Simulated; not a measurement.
# Calculations on SiH₂S and related structures

### Relaxation

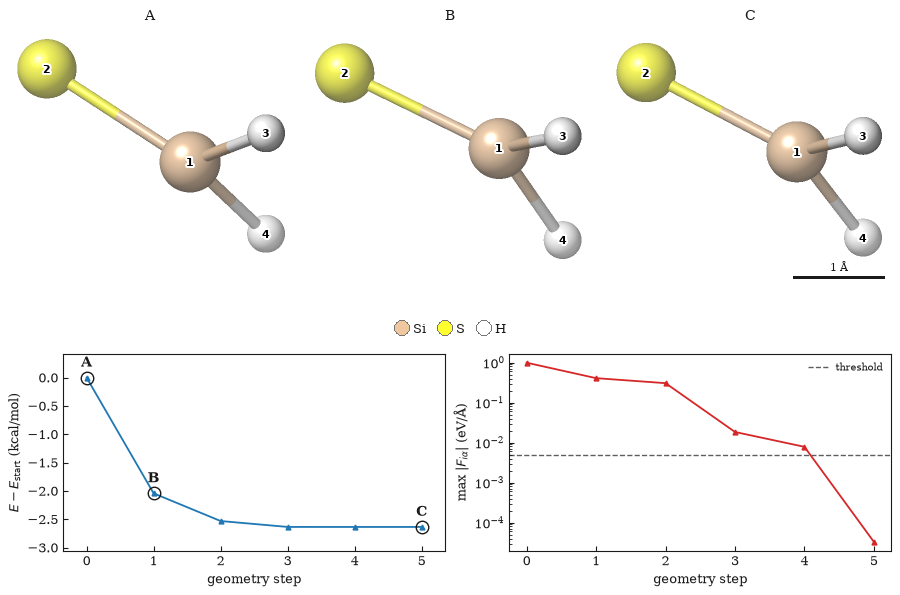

Frames of a relaxation of SiH2S, marked on the history of the run. A ball-and-stick model, seen from a free direction.

It is one of the separated products of a reaction.

The calculation used RKS PBE0-D4/def2-TZVP.

Input file:
```yaml
crystal:
  periodic: [false, false, false]
  atoms:
    - {symbol: Si, position_ang: [-0.637092, -0.143199, 0.795121]}
    - {symbol: S, position_ang: [-1.731667, 1.389586, 0.235954]}
    - {symbol: H, position_ang: [-1.018433, -1.567477, 0.577472]}
    - {symbol: H, position_ang: [0.333730, -0.110106, 1.925484]}
basis:
  gaussian: {orbitals: def2-TZVP}
hamiltonian: {xc: pbe0, dispersion: d4}
relax: {f_tol: 0.005, max_steps: 200}
```

Launched with:
```bash
dft run in.yaml --threads 2 --pin off --events-out ev --progress --plain --max-ram 4352MiB
```

Describe the path.

Answer. The energy falls by 2.64 kcal/mol in 5 geometry steps. The largest force component goes from 0.99 to under 0.0001 eV/Å. Si1 moves most after the best rigid fit: 0.15 Å. By element the largest moves are Si 0.15 Å, H 0.05 Å, S 0.05 Å. Some distances before and after: Si1–S2 1.965 → 1.938 Å, Si1–H3 1.490 → 1.485 Å. Among the angles between lasting bonds that change: H3–Si1–H4 107.4° → 109.9°. From step 0 to 1: Si1 moves most (0.20 Å), energy −2.04 kcal/mol. From step 1 to 5: Si1 moves most (0.05 Å), energy −0.59 kcal/mol.

### Relaxation

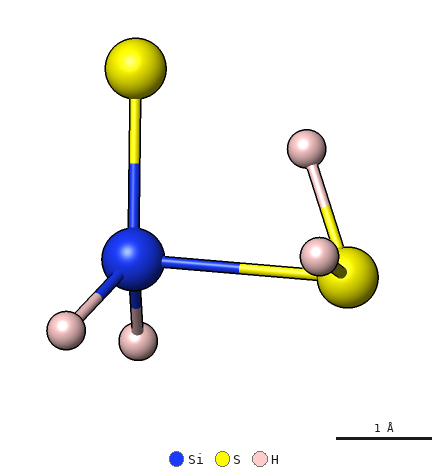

SiH$_{4}$S$_{2}$, before the relaxation. Style: ball-and-stick. Shown at a tilt.

All numbers below come from RKS BLYP-D4/def2-SVP.

Input file:
```yaml
crystal:
  periodic: [false, false, false]
  atoms:
    - {symbol: Si, position_ang: [-0.517543, -0.226553, 0.684890]}
    - {symbol: S, position_ang: [1.061379, -0.426521, -1.060910]}
    - {symbol: S, position_ang: [-1.636410, 1.153008, -0.257363]}
    - {symbol: H, position_ang: [-0.090643, 0.423948, -1.360417]}
    - {symbol: H, position_ang: [-0.928148, -1.651871, 0.782026]}
    - {symbol: H, position_ang: [0.350043, 0.086574, 1.852186]}
    - {symbol: H, position_ang: [1.761422, 0.641415, -0.640312]}
basis:
  gaussian: {orbitals: def2-SVP}
hamiltonian: {xc: {name: BLYP}, dispersion: d4}
relax: {f_tol: 0.03, max_steps: 60, escape_saddle: false}
```

Command:
```bash
dft run in.yaml --threads 2 --pin off --events-out ev --progress --plain --max-ram 4352MiB
```

Predict the outcome.

Answer. The largest move after the best rigid fit is that of H4, 1.01 Å. Largest moves by element: H 1.01 Å, S 0.63 Å, Si 0.32 Å. Among the contacts that change: S3–H4 2.034 → 3.552 Å, Si1–H4 2.188 → 3.088 Å, S2–S3 3.228 → 3.843 Å, Si1–S2 2.362 → 2.825 Å. Among the angles between lasting bonds that change: S3–Si1–H5 122.3° → 124.7°. Over 16 accepted moves (18 points after the start) the energy falls by 0.344 eV. The largest force component goes from 0.77 to 0.019 eV/Å. The line search rejected the trial steps at points 10, 13 of the run, counted from 0. The forces were under the threshold at step 12 (counted from 0), but the run went on from there. The run took 24 s on 2 threads of Intel Xeon Platinum 8175M @ 2.50GHz, on a shared host.

The structure at the end:

```xyz
7

Si   -0.7278   -0.1355    0.9073
S     1.3540   -0.3781   -0.9870
S    -1.7937    1.4230    0.2861
H     0.4112   -0.2207   -1.9621
H    -1.0881   -1.5740    0.6558
H     0.3081   -0.0870    1.9967
H     1.5364    0.9722   -0.8967
```

After the run, drawn alike:

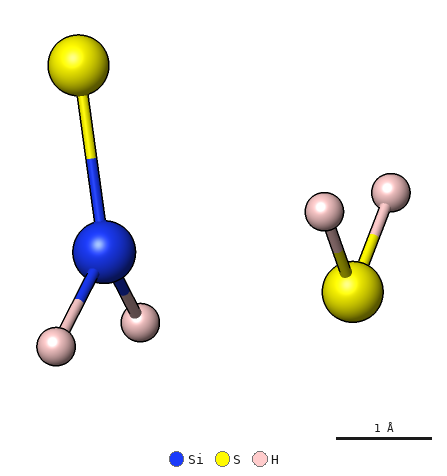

### Reaction

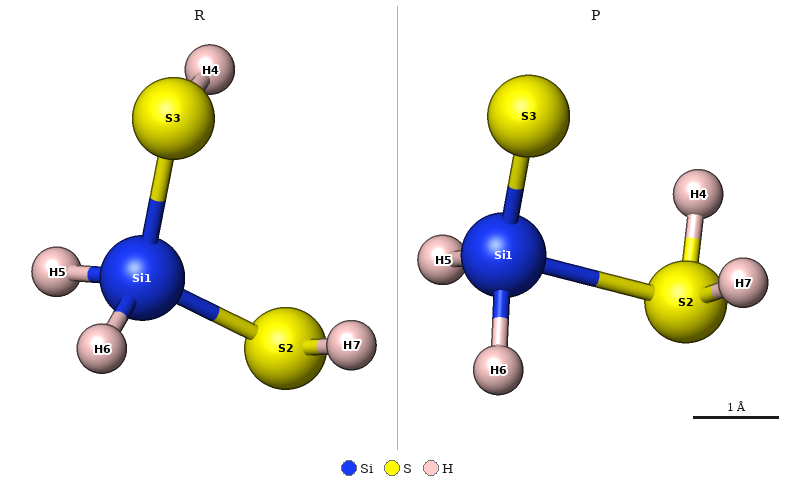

Reactant (R) and product (P) of one elementary step of SiH4S2. A ball-and-stick model, seen at a tilt.

Stationary points at PBE0-D4/def2-TZVP, single-point energies with CCSD(T)/CBS (def2-TZVPP where no basis is named). The energies are electronic, without zero-point or thermal terms, and both ends are the minima reached downhill from the saddle, with any fragments still in contact. CCSD(T)/CBS stands for a frozen-core estimate: MP2 correlation extrapolated from def2-TZVPP and def2-QZVPP, CCSD(T) minus MP2 from the smaller set.

R:
```xyz
7

Si   -0.1447   -0.3043    0.5180
S     1.6174   -0.7067   -0.6116
S    -1.3627    1.2420   -0.2995
H    -1.4962    0.6480   -1.4978
H    -0.8362   -1.6145    0.5579
H     0.1528    0.1777    1.8874
H     2.0696    0.5578   -0.5543
```

P:
```xyz
7

Si   -0.6329   -0.1247    0.8016
S     1.2183   -0.3718   -0.8596
S    -1.7156    1.4108    0.2271
H     0.3530   -0.2324   -1.8806
H    -1.0303   -1.5481    0.6079
H     0.3462   -0.0848    1.9246
H     1.4614    0.9510   -0.8209
```

> Predict the saddle point between them and the barrier.

From R over the saddle to P, a bond forms: S2–H4 (3.51 → 1.46 → 1.35 Å). A bond breaks: S3–H4 (1.34 → 2.03 → 3.38 Å). Bonds that stay but change much: Si1–S2 (2.13 → 2.36 → 2.50 Å). The saddle has one imaginary mode, 583i cm⁻¹. With CCSD(T)/CBS the barrier is 160.6 kJ/mol from R and 25.8 kJ/mol from P, and P lies 134.8 kJ/mol above R.

Saddle geometry:

```xyz
7

Si   -0.5175   -0.2266    0.6849
S     1.0614   -0.4265   -1.0609
S    -1.6364    1.1530   -0.2574
H    -0.0906    0.4239   -1.3604
H    -0.9281   -1.6519    0.7820
H     0.3500    0.0866    1.8522
H     1.7614    0.6414   -0.6403
```

The saddle point in the same view, with dashed sticks for the bonds that form or break:

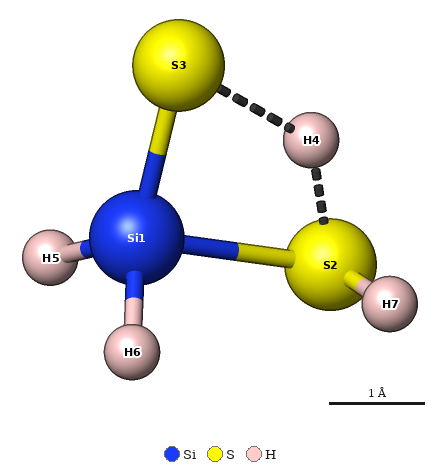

### Path

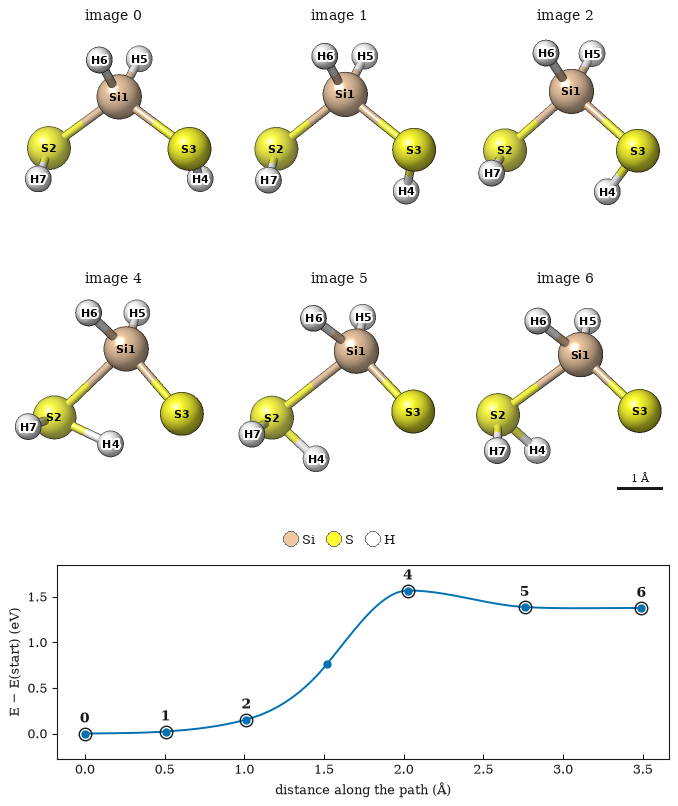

A nudged-elastic-band calculation for SiH$_{4}$S$_{2}$. Images are numbered from 0 (start) to 6 (end). A ball-and-stick model, seen at a tilt.

Computed with RKS PBE0-D4/def2-SVP. Settings: 5 movable images; climbing image.

What happens along the path, and what is the barrier?

Answer. Forward barrier 1.57 eV, backward barrier 0.19 eV, with image 4 at the top; the reaction energy is +1.38 eV. A hydrogen atom shifts from one atom to another. Breaking: S3–H4 (1.34 → 2.02 at the top → 3.38 Å). Forming: S2–H4 (3.51 → 1.48 at the top → 1.35 Å). The band converged in 15 iterations. The largest component of the band force went from 2.8 to 0.021 eV/Å. The climbing image converged on the top of the path. The largest force component is 0.23 eV/Å at the start and 0.27 eV/Å at the end; unless such forces sit on atoms held in place, that end is no minimum, and the barrier measured from it can be far off.

Cost: 2.6 min on 2 threads of Intel Xeon Platinum 8175M @ 2.50GHz (shared host).
